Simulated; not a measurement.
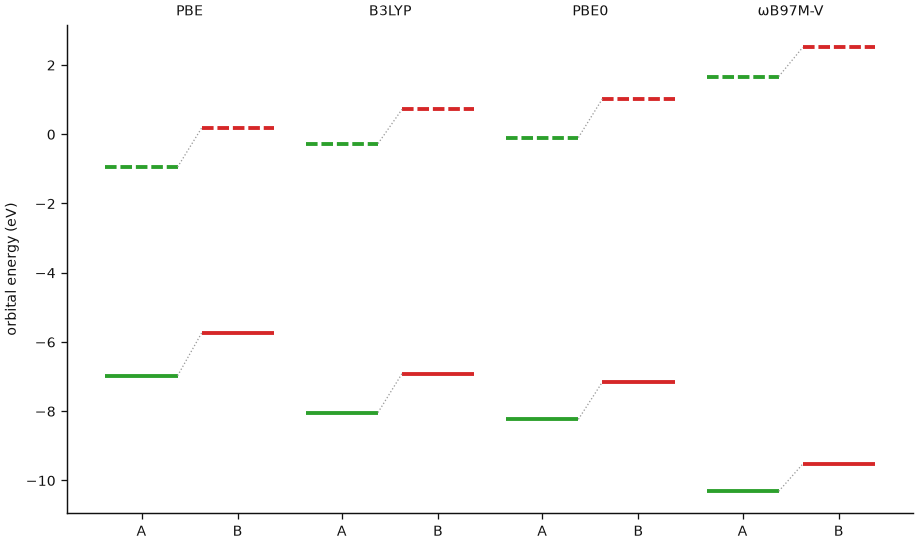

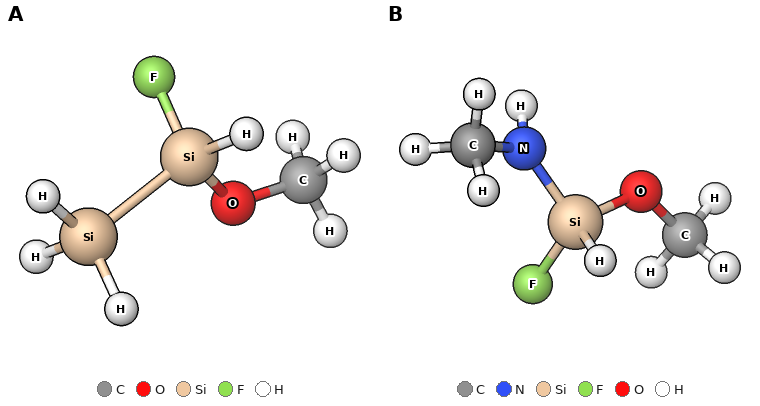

One change: A, CH₇FOSi₂ (SMILES CO[Si@@H](F)[SiH3]), becomes B, C₂H₈FNOSi (SMILES CN[Si@@H](F)OC). SiH₃ on Si is replaced by CH₄N (bound through N). HOMO (solid) and LUMO (dashed) computed in def2-TZVPP at PBE0-D4/def2-TZVP geometries, both minima by their frequencies, gas phase. Empty levels above zero depend strongly on the basis.

What does the change do to HOMO and LUMO?

PBE: the HOMO rises by 1.24 eV, the LUMO rises by 1.13 eV, and the separation goes from 6.03 to 5.92 eV. B3LYP: the HOMO rises by 1.13 eV, the LUMO rises by 0.99 eV, and the separation goes from 7.77 to 7.63 eV. PBE0: the HOMO rises by 1.08 eV, the LUMO rises by 1.12 eV, and the separation goes from 8.14 to 8.18 eV. ωB97M-V: the HOMO rises by 0.79 eV, the LUMO rises by 0.85 eV, and the separation goes from 11.98 to 12.04 eV.

Do the functionals agree on the effect?

They agree on the direction for both levels; the HOMO shift lies between 0.79 and 1.24 eV and the LUMO shift between 0.85 and 1.13 eV, while the separations themselves differ by up to 6.1 eV between functionals.

Caveats: one conformer of each flexible molecule.
